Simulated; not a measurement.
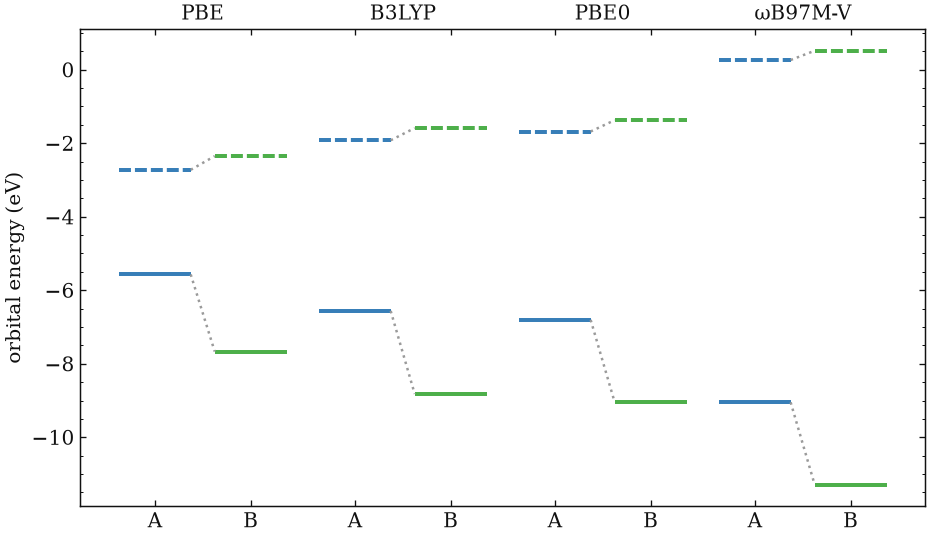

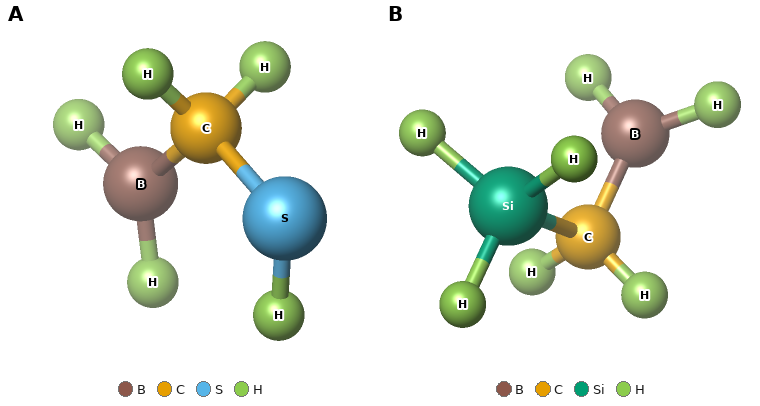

One change: A, CH₅BS (SMILES BCS), becomes B, CH₇BSi (SMILES BC[SiH3]). SH on C is replaced by SiH₃. HOMO (solid) and LUMO (dashed) computed in def2-TZVPP at PBE0-D4/def2-TZVP geometries, both minima by their frequencies, gas phase. Empty levels above zero depend strongly on the basis.

Question: What does the change do to HOMO and LUMO?

Answer: PBE: the HOMO falls by 2.10 eV, the LUMO rises by 0.37 eV, and the separation goes from 2.85 to 5.32 eV. B3LYP: the HOMO falls by 2.26 eV, the LUMO rises by 0.33 eV, and the separation goes from 4.64 to 7.24 eV. PBE0: the HOMO falls by 2.24 eV, the LUMO rises by 0.31 eV, and the separation goes from 5.13 to 7.68 eV. ωB97M-V: the HOMO falls by 2.24 eV, the LUMO rises by 0.25 eV, and the separation goes from 9.31 to 11.81 eV.

Question: Do the functionals agree on the effect?

Answer: They agree on the direction for both levels; the HOMO shift lies between −2.26 and −2.10 eV and the LUMO shift between 0.25 and 0.37 eV, while the separations themselves differ by up to 6.5 eV between functionals.
